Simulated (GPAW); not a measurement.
# Eigenchannels: W chain with one Se atom in line

The transmission of a W chain with one Se atom in line is taken apart here into eigenchannels, independent ways through the junction (PBE in GPAW, DZP basis). They are numbered by size at each energy, so that one number can stand for different waves at different energies. The atoms stand where they were built, without relaxation. Spin–orbit coupling is left out. Both spins are treated alike.

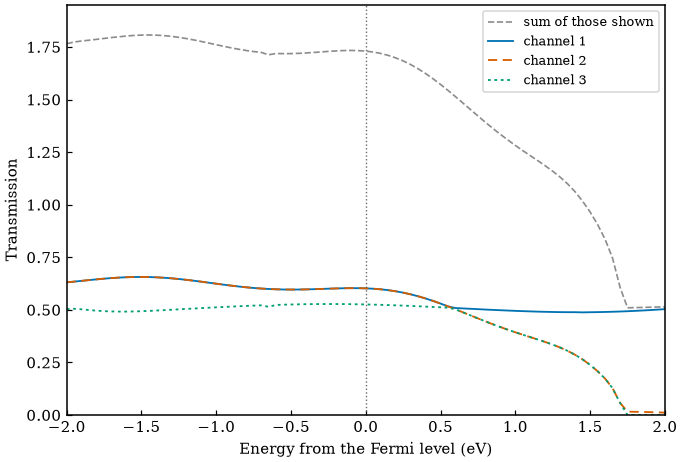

At the Fermi level channel 1, channel 2 and channel 3 pass 0.60, 0.60 and 0.53 of an electron wave for each spin. In this window channel 2 passes more than a tenth only up to 1.65 eV. The leads are straight, evenly spaced chains, which a free chain of such atoms needn't be.

Unless a measurement is named, the values are calculated.

The run (GPAW, transmission, PBE, LCAO, W14Se, 15 atoms, k-mesh 1×1×3, basis dzp, transverse mesh 1×1) took 2.9 min on 1 thread of Arm Neoverse V1, shared host.
